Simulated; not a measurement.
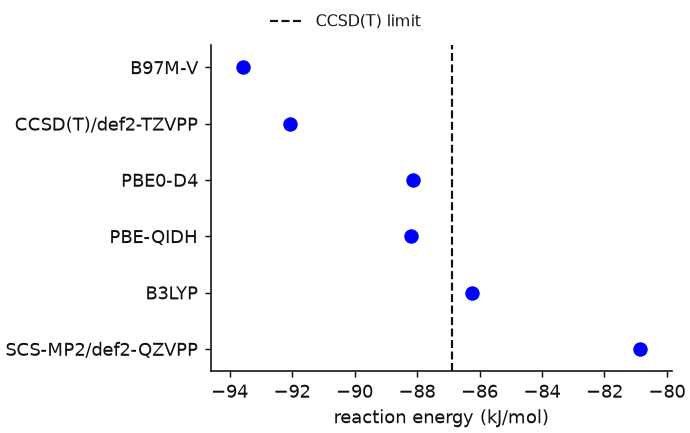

Electronic reaction energy of CH₅PSe (C[Se]P) + BH₃ (B) → CH₅BSe (B[Se]C) + PH₃ (P) (SMILES in brackets) at several levels (functionals in def2-TZVPP unless a basis is named), isolated molecules at PBE0-D4 triple-zeta geometries, minima by their frequencies, no zero-point or thermal terms. The line is frozen-core CCSD(T) at the basis limit (MP2 extrapolated from triple and quadruple zeta, plus CCSD(T) less MP2 in a smaller set). PBE-QIDH holds a correlation term that converges slowly with the basis, so part of the distance to the limit is basis error. No dispersion term is added to PBE-QIDH and B3LYP. The distance of CCSD(T)/def2-TZVPP and SCS-MP2/def2-QZVPP to the limit includes basis error. The limit lies 5.2 kJ/mol from CCSD(T)/def2-TZVPP, so the line itself is uncertain by a part of that.

**What do zero-point energy and temperature add?**

Zero-point change 2.5 kJ/mol; at 298.15 K and 1 bar the CCSD(T) limit plus thermal terms gives an enthalpy of reaction of −86.2 and a free energy of −86.0 kJ/mol (harmonic PBE0-D4 modes, ideal gas).

**Give the values.**

```csv
level,kJ/mol,less CCSD(T) limit
B97M-V,−93.6,−6.7
CCSD(T)/def2-TZVPP,−92.1,−5.2
PBE0-D4,−88.1,−1.2
PBE-QIDH,−88.2,−1.3
B3LYP,−86.3,0.6
SCS-MP2/def2-QZVPP,−80.9,6.0
CCSD(T) limit,−86.9,0.0
```

Caveats: no scalar relativity up to krypton; outer-core shells are correlated without core-valence functions, which makes the correlated values less sure.
